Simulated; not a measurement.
**CH$_{2}$InNS: a changed input and its effect**

System: CH$_{2}$InNS (InH2(NCS)).
Method of the first run: RKS PBE0-D4/def2-TZVP.

The geometry comes from this level: r2SCAN-D4/def2-SVP. Text and figures count atoms from 1; the logs count them from 0 in places.

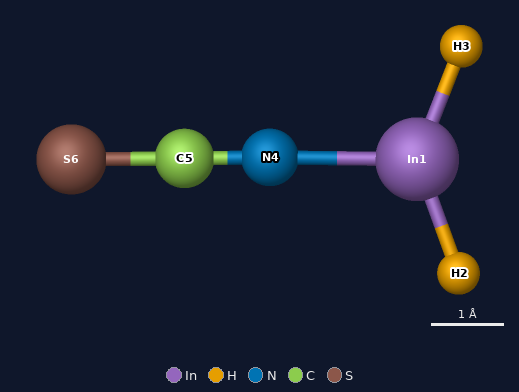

Fig. 1: The structure as given in the input (ball-and-stick view, seen on its broad side; atoms are numbered from 1 in the order of the input). Sticks mark near contacts.

### Input file, the first run
```yaml
crystal:
  periodic: [false, false, false]
  atoms:
    - {symbol: In, position_ang: [0.743868, 1.301006, 0.005077]}
    - {symbol: H, position_ang: [2.422962, 1.015118, 0.052687]}
    - {symbol: H, position_ang: [-0.328832, 2.624114, -0.031504]}
    - {symbol: N, position_ang: [-0.301032, -0.484781, -0.020397]}
    - {symbol: C, position_ang: [-0.881773, -1.534441, -0.008945]}
    - {symbol: S, position_ang: [-1.655191, -2.921006, 0.003083]}
basis:
  gaussian: {orbitals: def2-TZVP, initial_orbitals: start.molden}
hamiltonian: {xc: pbe0, dispersion: d4}
scf: {omitted_lower_state_checks: [starts]}
output: {orbitals: {seedname: orbitals}}
```

Command:
```bash
dft run in.yaml --threads 4 --pin off --events-out ev --progress --plain --max-ram 3916MiB
```

Hardware: 4 threads of Arm Neoverse V2, 23 GiB of memory available, shared host.

### Output (the first run)
```
Functional definition: PBE0
  parameter a = 0.25
  parameter kappa = 0.804
  parameter beta = 0.06672455060314922
  exchange = (1 - a)*pbe_x(kappa = kappa, mu = beta*pi^2/3) + a*exact_x
  correlation = pbe_c(beta = beta)
these checks for a lower state are left out or cut short: starts
1175 factors; their error is unknown
mean field evaluation 1: about -18560.6685 eV, gradient 1.2e2 eV
mean field evaluation 2: about -18562.9587 eV, gradient 2.7e0 eV
mean field evaluation 4: about -18563.0589 eV, gradient 2.7e-1 eV
mean field evaluation 8: about -18563.0590 eV, gradient 7.6e-6 eV
mean field -18563.05895497 eV, -682.1798341020 hartree, gradient 7.6e-6 eV, S^2 0.000000; 0 other end points of the search recorded, 0 dependent functions left out
reference -18563.05899208 eV, -682.1798354655 hartree; 26, 26 occupied and 135, 135 virtual orbitals, 1175 factors
Total energy: -18563.17588801 eV, -682.1841313117 hartree
Checks for a lower state left out: starts
```

For the second run the input was changed thus:
```diff
-hamiltonian: {xc: pbe0, dispersion: d4}
+hamiltonian: {xc: hf}
```

What does this change do to the results?

The total energies belong to different models, so their difference says nothing on which is more stable or more accurate. The HOMO goes from −6.74 to −9.20 eV. The LUMO goes from −2.38 to 0.03 eV.

### Output (the second run)
```
Functional definition: HF
  exchange = exact_x
  correlation = 0
these checks for a lower state are left out or cut short: starts
1369 factors; their error is unknown
mean field evaluation 1: about -18509.8605 eV, gradient 2.9e1 eV
mean field evaluation 2: about -18510.7463 eV, gradient 1.1e0 eV
mean field evaluation 4: about -18511.0914 eV, gradient 8.4e-1 eV
mean field -18511.09199521 eV, -680.2700835552 hartree, gradient 2.4e-5 eV, S^2 0.000000; 0 other end points of the search recorded, 0 dependent functions left out
reference -18511.09199521 eV, -680.2700835552 hartree; 26, 26 occupied and 135, 135 virtual orbitals, 1369 factors
Total energy: -18511.09199521 eV, -680.2700835552 hartree
Checks for a lower state left out: starts
```

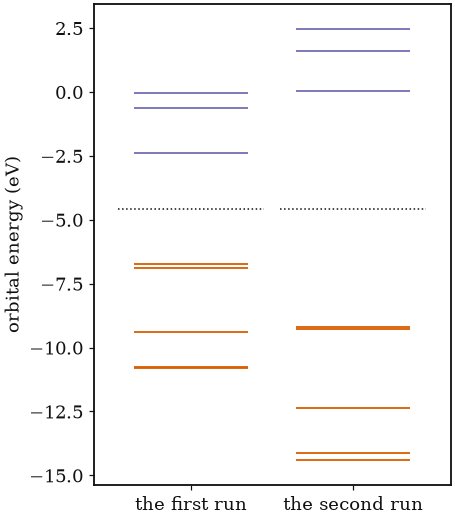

Fig. 2: The five highest filled and three lowest empty orbital energies of the two runs; the dotted lines part filled from empty levels. The HOMO–LUMO gap is 4.37 eV in the first run and 9.23 eV in the second run.

### The two runs side by side

| quantity | the first run | the second run |
| --- | --- | --- |
| outcome | converged | converged |
| total energy (hartree) | −682.184131 | −680.270084 |
| HOMO (eV) | −6.74 | −9.20 |
| LUMO (eV) | −2.38 | 0.03 |
| basis functions | 161 | 161 |
| wall time (shared host) | 1.6 s | 0.85 s |
